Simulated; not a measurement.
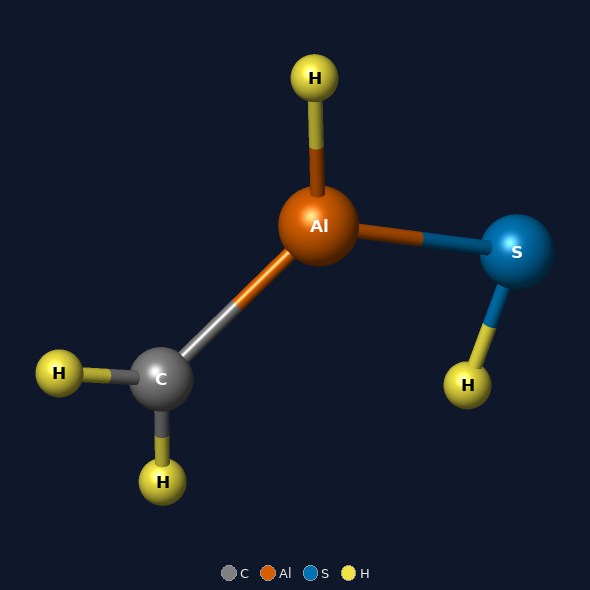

The species is neutral and a spin doublet. The computed structure is the end point of a PBE0-D4/def2-TZVP optimisation. No frequency run is at hand to confirm it as a minimum. Properties computed with UKS r2SCAN-D4/def2-TZVPP.

Computed properties:

The species is CH4AlS.
- ⟨S²⟩ of the determinant: 0.756
- dispersion correction: −2.8 kJ/mol

Run time: the r2SCAN-D4/def2-TZVPP run behind this (7 atoms in its input) took 3.7 s (wall time) on 2 threads of Intel Xeon Platinum 8488C. The host was shared, so the time is rough. The program was a development build.
